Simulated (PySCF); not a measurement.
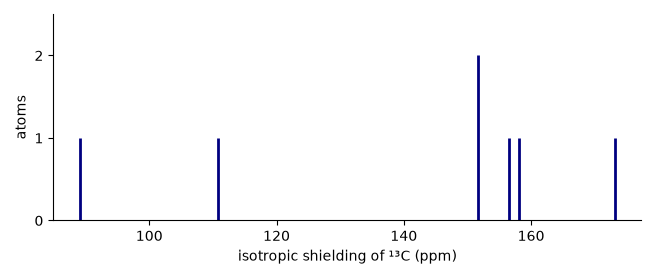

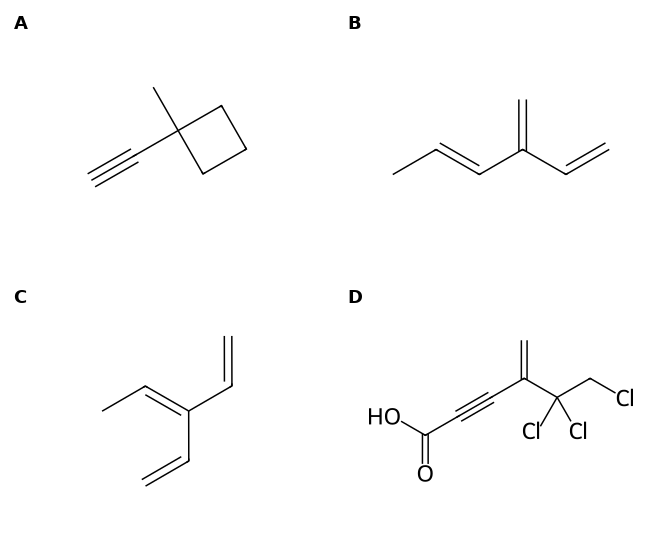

The sticks are computed shieldings of one of the molecules, for one fixed geometry (GFN2-xTB) with near-equal lines merged to their mean. Low shielding means a high chemical shift. Method: GIAO PBE0/pcSseg-1 NMR shielding, non-relativistic, gas phase (PySCF 2.14.0).

Question: Which molecule gives this pattern?

Answer: A, `C#CC1(C)CCC1`. Its 7 C atoms give lines at 89.1, 110.8, 151.7 (2 atoms), 156.5, 158.0, 173.1 ppm.

Timing: 4 timed runs behind this (PBE0/pcSseg-1 NMR shielding; inputs of 17 atoms) needed 17 to 62 s of wall time each, on one thread (processor not recorded).
